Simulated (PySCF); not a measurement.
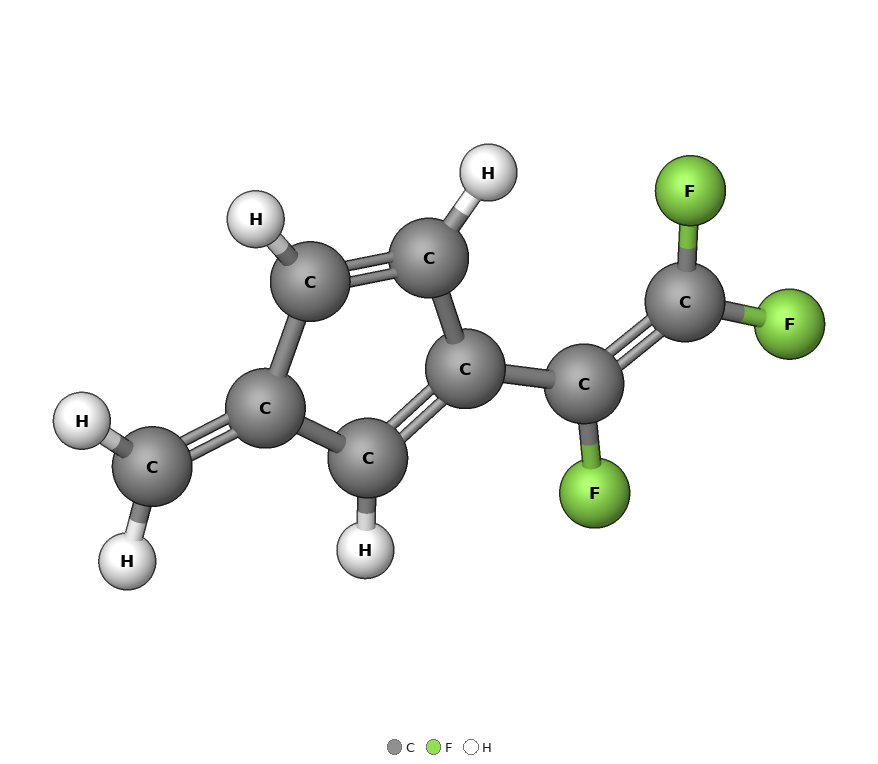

Computed geometry: PBE0-D3(BJ)/def2-SVP optimisation. No frequency run is at hand to confirm it as a minimum. Program: PySCF 2.14.0.

Tabulate HOMO energy (eV), dipole (D) at these levels: B3LYP/def2-SVPD; B3LYP/def2-SVPD in cyclohexane (IEF-PCM); B3LYP/def2-SVPD in water (IEF-PCM); PBE0/pcSseg-1 in cyclohexane (IEF-PCM); PBE0/pcSseg-1 in water (IEF-PCM).

```tsv
level	HOMO energy (eV)	dipole (D)
B3LYP/def2-SVPD	−6.19	2.28
B3LYP/def2-SVPD in cyclohexane (IEF-PCM)	−6.14	2.58
B3LYP/def2-SVPD in water (IEF-PCM)	−6.13	3.03
PBE0/pcSseg-1 in cyclohexane (IEF-PCM)	−6.29	2.46
PBE0/pcSseg-1 in water (IEF-PCM)	−6.31	2.88
```

Cost: 5 timed runs behind this (inputs of 16 atoms) needed 70 s to 2.6 min of wall time each (median 1.9 min), on one thread of Arm Neoverse N1. The hosts were shared, so the times are rough.
